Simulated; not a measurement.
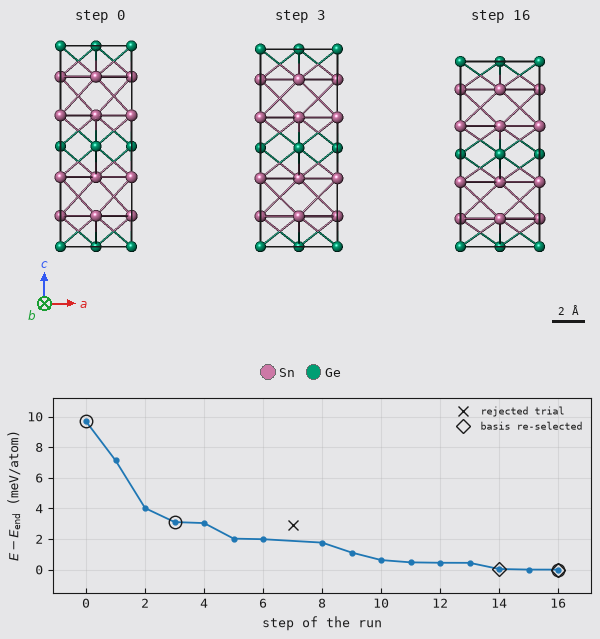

Frames of a relaxation of crystalline Sn2Ge (a generated structure, set up in Fmmm), marked on the history of the run. A ball-and-stick model of the conventional cell (4 times the calculation's cell), seen along the b axis. Lengths and directions refer to the drawn axes.

These are results of an electronic-structure code, DFT PBE, scalar-relativistic, plane waves, PAW, not measurements.

Input
```yaml
crystal:
  lattice:
    - [0.0, 2.6056810646, 6.3961546802]
    - [2.2640319293, 0.0, 6.3961546802]
    - [2.2640319293, 2.6056810646, 0.0]
  atoms:
    - { symbol: Sn, position: [0.3462589448, 0.3462589448, 0.6537410552] }
    - { symbol: Sn, position: [0.6537410552, 0.6537410552, 0.3462589448] }
    - { symbol: Ge, position: [0.0, 0.0, 0.0] }
basis:
  ecutwfc: 420
kpoints:
  mp_grid: { grid: [14, 14, 14] }
hamiltonian:
  xc: pbe
scf:
  occupations: { method: gaussian, width: 0.1 }
output:
  forces: true
  stress: true
  eigenvalues: true
relax:
  adjacent_minimum: "off"
  f_tol: 0.01
  max_steps: 80
  cell: { stress_tol: 0.05 }
```

Command:
```bash
dft run input.yaml --threads 1 --pin off --max-ram 2560MiB --backend cpu --events-out ev --progress --plain --runs-dir out
```

**Describe the path.**

Over 13 accepted moves (16 points after the start) the energy falls by 9.7 meV per atom. Largest force component: 0.012 eV/Å at the start, 0.00088 eV/Å at the end. Pressure: 0.07 GPa at the start and 0.01 GPa at the end. The line search rejected the trial step at point 7 of the run, counted from 0. At 2 points the geometry stayed and the basis and grid were re-selected for the new cell (energy shift of 0.4 meV per atom at most each time). The largest moves relative to the cell, 0.034 Å, are those of Sn1 and Sn2. Sn2 goes along −c. Ge stays in place. Cell: a 4.528 → 5.034 Å (+11.2 %), b 5.211 → 5.042 Å (−3.3 %), c 12.792 → 11.798 Å (−7.8 %). Volume −0.8 %. Some distances before and after: Sn1–Ge3 3.265 → 3.086 Å, Sn1–Sn1 3.452 → 3.562 Å, Sn1–Sn2 3.345 → 3.437 Å, Sn1–Ge3 (another image) 2.999 → 3.083 Å. Among the angles between lasting bonds that change: Sn1–Ge3–Sn2 82.0° → 70.5°, Ge3–Sn1–Ge3 98.0° → 109.5°, Sn1–Ge3–Sn1 98.0° → 109.5°. The space group, which depends on the tolerance, stays Fmmm (No. 69). Energy changes below include the shifts from bases selected anew. From step 0 to 3: volume +0.8 %, energy −6.6 meV per atom. From step 3 to 16: Sn atoms move most (0.04 Å), volume −1.6 %, energy −3.1 meV per atom.

Timing: the PBE cell relaxation behind this (3 atoms in its input) took 28 min of wall time on one thread of Intel Xeon at 2.5 GHz (Skylake/Cascade Lake), with a peak memory of 0.9 GiB. The host was shared, and the program was a development build.
